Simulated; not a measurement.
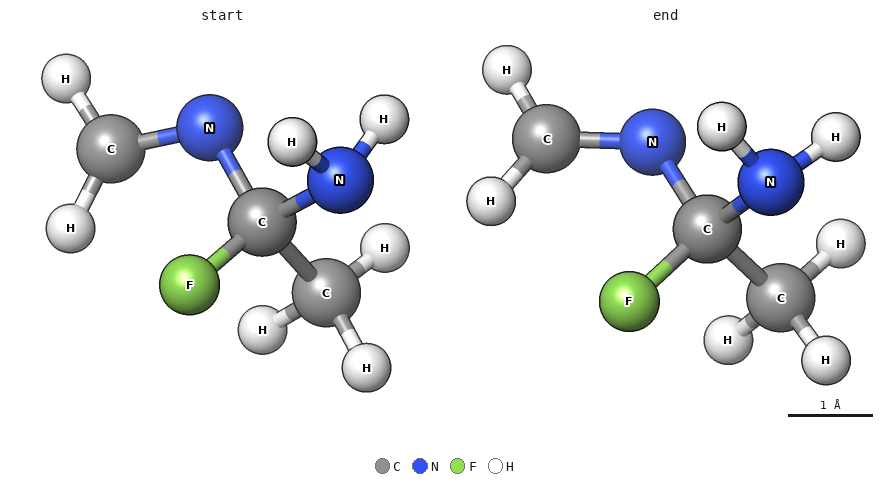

The structure of C3H7FN2 (coarse preliminary run) before (left) and after (right) a relaxation, at one scale.

A ball-and-stick model, seen from a free direction.

The start comes from a force field.

Method: RKS PBE-D4/def2-SVP. Settings: force threshold 0.03 eV/Å; at most 200 steps.

Summarise the run.

Answer. An H atom moves most after the best rigid fit: 0.67 Å. Largest moves by element: H 0.67 Å, N 0.32 Å, F 0.30 Å, C 0.22 Å. Among the contacts that change: C–H 1.022 → 1.107 Å, C–F 1.325 → 1.408 Å, C–C 1.606 → 1.524 Å, C–H 1.154 → 1.106 Å. Among the angles between lasting bonds that change: C–N–C 114.1° → 120.3°, H–C–H 104.3° → 109.5°, H–C–H 113.7° → 108.5°. Among other motions, groups turn about C–N by about 35°. After 12 accepted moves (15 points after the start) the energy has fallen by 0.639 eV. The largest force component goes from 4.9 to 0.014 eV/Å. The line search rejected the trial steps at points 5, 11, 14 of the run, counted from 0. Cost: 24 s on 4 threads of Arm Neoverse V1, with other jobs on the host.
